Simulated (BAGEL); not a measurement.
# CH3ClFSc (SMILES [CH3][Sc]([F])[Cl]): levels of theory compared

We compute a comparison of 4 runs (B3LYP/6-31G*, B3LYP/cc-pVDZ, PBE0/cc-pVDZ, RI-MP2/cc-pVDZ) of CH3ClFSc. 

The results are computed with BAGEL 1.2.2.

### 1 The molecule

CH3ClFSc: 7 atoms, total charge 0, spin state singlet. SMILES: `[CH3][Sc]([F])[Cl]`. Geometry: relaxed at PBE0-D4/def2-TZVP.

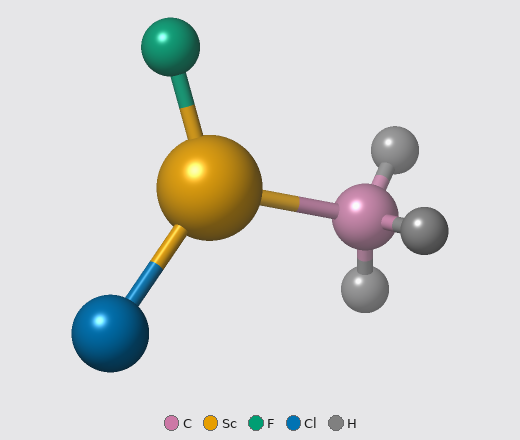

Viewed from a chosen angle; carbon pink, scandium amber, fluorine teal, chlorine blue, hydrogen grey.

### 2 A single-point energy at B3LYP/6-31G(d) (density fitting with qzvpp-jkfit, spherical functions) (run 1)

File job.json:

```json
{ "bagel" : [

{
  "title" : "molecule",
  "basis" : "6-31gs.json",
  "df_basis" : "qzvpp-jkfit",
  "angstrom" : true,
  "geometry" : [
    { "atom" : "C", "xyz" : [   -0.206500,    1.000200,    0.007200 ] },
    { "atom" : "Sc", "xyz" : [    0.315100,   -1.090300,    0.091600 ] },
    { "atom" : "F", "xyz" : [    1.825500,   -1.496300,    1.043000 ] },
    { "atom" : "Cl", "xyz" : [   -1.014200,   -2.587900,   -1.054900 ] },
    { "atom" : "H", "xyz" : [   -1.294500,    1.140800,    0.028700 ] },
    { "atom" : "H", "xyz" : [    0.229300,    1.591600,    0.820000 ] },
    { "atom" : "H", "xyz" : [    0.145300,    1.441900,   -0.935700 ] }
  ]
},
{ "title" : "ks", "xc_func" : "b3lyp" },
{ "title" : "print", "file" : "orbitals.molden", "orbitals" : true }

]}
```

The basis set 6-31G* is read from a file made from the Basis Set Exchange's data (not shown).

Launch:

```sh
BAGEL_NUM_THREADS=1 BAGEL job.json > job.out
```

The log of the run:

```text
* using 1 threads per process

  ===============================================================
  ===============================================================

  *** Geometry ***

[... 20 lines left out ...]
    * Removing 12034 points whose weight is below 1.00e-10
[... 2 lines left out ...]
  === Nuclear Repulsion ===
   243.6247078629

       - DIIS with orbital gradients will be used.

  === KS iteration (b3lyp / 6-31gs.json) ===
      0      -1309.02425724          0.14625352           0.89
      1      -1234.57441162          0.16095800           0.54
      2      -1275.95542345          0.12459052           0.55
[... 19 lines of this table left out ...]
     22      -1360.77827853          0.00000001           0.60
    * SCF iteration converged.

    * Permanent dipole moment:
           (   -0.208421,    -0.577237,    -0.273682) a.u.

    * METHOD: KS                                  14.51

    * METHOD: PRINT                                0.02

  ===============================================================
```

It took 17 s on 1 thread of Intel Xeon Platinum 8488C (Sapphire Rapids), shared host; peak memory 0.41 GiB.

### 3 The energy at B3LYP/cc-pVDZ (density fitting with qzvpp-jkfit) (run 2)

File calc.json:

```json
{ "bagel" : [

{
  "title" : "molecule",
  "basis" : "cc-pvdz.json",
  "df_basis" : "qzvpp-jkfit",
  "angstrom" : true,
  "geometry" : [
    { "atom" : "C", "xyz" : [      -0.206500,       1.000200,       0.007200 ] },
    { "atom" : "Sc", "xyz" : [       0.315100,      -1.090300,       0.091600 ] },
    { "atom" : "F", "xyz" : [       1.825500,      -1.496300,       1.043000 ] },
    { "atom" : "Cl", "xyz" : [      -1.014200,      -2.587900,      -1.054900 ] },
    { "atom" : "H", "xyz" : [      -1.294500,       1.140800,       0.028700 ] },
    { "atom" : "H", "xyz" : [       0.229300,       1.591600,       0.820000 ] },
    { "atom" : "H", "xyz" : [       0.145300,       1.441900,      -0.935700 ] }
  ]
},

{ "title" : "ks", "xc_func" : "b3lyp" },

{ "title" : "print", "file" : "orbitals.molden", "orbitals" : true }

]}
```

The basis set cc-pVDZ is read from a file made from the Basis Set Exchange's data (not shown).

Launch:

```sh
BAGEL_NUM_THREADS=1 BAGEL calc.json > calc.out
```

The log of the run:

```text
* using 1 threads per process

  ===============================================================
  ===============================================================

  *** Geometry ***

[... 20 lines left out ...]
    * Removing 12034 points whose weight is below 1.00e-10
[... 2 lines left out ...]
  === Nuclear Repulsion ===
   243.6247078629

       - DIIS with orbital gradients will be used.

  === KS iteration (b3lyp / cc-pvdz.json) ===
      0      -1313.62705074          0.08094632           0.73
      1      -1220.42874157          0.15389854           0.69
      2      -1285.97244886          0.07648063           0.74
[... 28 lines of this table left out ...]
     31      -1360.88870368          0.00000001           0.76
    * SCF iteration converged.

    * Permanent dipole moment:
           (   -0.062125,    -0.544890,    -0.170949) a.u.

    * METHOD: KS                                  23.94

    * METHOD: PRINT                                0.02

  ===============================================================
```

It took 26 s on 1 thread of Intel Xeon Platinum 8488C (Sapphire Rapids), shared host; peak memory 0.48 GiB.

Run 3 isn't shown in full; the table further down has it.

### 4 The energy at RI-MP2/cc-pVDZ (density fitting with qzvpp-jkfit) (run 4)

File mp2.json:

```json
{ "bagel" : [

{
  "title" : "molecule",
  "basis" : "cc-pvdz.json",
  "df_basis" : "qzvpp-jkfit",
  "angstrom" : true,
  "geometry" : [
    { "atom" : "C", "xyz" : [   -0.206500,    1.000200,    0.007200 ] },
    { "atom" : "Sc", "xyz" : [    0.315100,   -1.090300,    0.091600 ] },
    { "atom" : "F", "xyz" : [    1.825500,   -1.496300,    1.043000 ] },
    { "atom" : "Cl", "xyz" : [   -1.014200,   -2.587900,   -1.054900 ] },
    { "atom" : "H", "xyz" : [   -1.294500,    1.140800,    0.028700 ] },
    { "atom" : "H", "xyz" : [    0.229300,    1.591600,    0.820000 ] },
    { "atom" : "H", "xyz" : [    0.145300,    1.441900,   -0.935700 ] }
  ]
},
{ "title" : "hf" },
{ "title" : "mp2", "ncore" : 12 }

]}
```

The basis set cc-pVDZ is read from a file made from the Basis Set Exchange's data (not shown).

Launch:

```sh
BAGEL_NUM_THREADS=1 BAGEL mp2.json > mp2.out
```

The log of the run:

```text
* using 1 threads per process

  ===============================================================
  ===============================================================

  *** Geometry ***

[... 31 lines left out ...]
    * SCF iteration converged.
[... 1 line left out ...]
    * Permanent dipole moment:
[... 2 lines left out ...]
    * METHOD: HF                                   3.35

  *** RHF ***

  === Nuclear Repulsion ===
   243.6247078629

      * DIIS with orbital gradients will be used.

  === RHF iteration (cc-pvdz.json) ===
      0      -1358.52174444          0.00000000           0.16
    * SCF iteration converged.

    * Permanent dipole moment:
           (   -0.016275,    -0.520350,    -0.147374) a.u.

  === DF-MP2 calculation ===

    * freezing 12 orbitals
    * 3-index integral transformation done
    * assembly done

      MP2 correlation energy:   -0.7105538106      0.11

      MP2 total energy:       -1359.2322982491

    * METHOD: MP2                                  0.46

  ===============================================================
```

Wall time 6 s (1 thread of Intel Xeon Platinum 8488C (Sapphire Rapids), shared host); peak memory 0.19 GiB.

### 5 The series

| run | level | frozen core orbitals | energy (Eh) | dipole moment (D) | HOMO energy (eV) | LUMO energy (eV) | wall time |
| --- | --- | --- | --- | --- | --- | --- | --- |
| 1 | B3LYP/6-31G* (density fitting with qzvpp-jkfit, spherical functions) | – | -1360.778279 | 1.71 | -7.24 | -2.79 | 17 s |
| 2 | B3LYP/cc-pVDZ (density fitting with qzvpp-jkfit) | – | -1360.888704 | 1.46 | -7.38 | -2.98 | 26 s |
| 3 | PBE0/cc-pVDZ (density fitting with qzvpp-jkfit) | – | -1360.366665 | 1.52 | -7.67 | -2.61 | 25 s |
| 4 | RI-MP2/cc-pVDZ (density fitting with qzvpp-jkfit) | 12 | -1359.232298 | – | – | – | 6 s |

### 6 What came out

| quantity | value |
| --- | --- |
| run 4: total energy | -1359.23230 Eh |
| run 4: correlation energy (12 core orbitals frozen) | -710.6 mEh |

**Reading.** Over runs 1, 2, 3 the dipole moment (its size) runs from 1.46 D (B3LYP/cc-pVDZ) to 1.71 D (B3LYP/6-31G*). Over runs 1, 2, 3 the HOMO–LUMO gap runs from 4.41 eV (B3LYP/cc-pVDZ) to 5.06 eV (PBE0/cc-pVDZ). Totals of different functionals can't be ranked against each other. All runs together took 74 s, the longest 26 s.
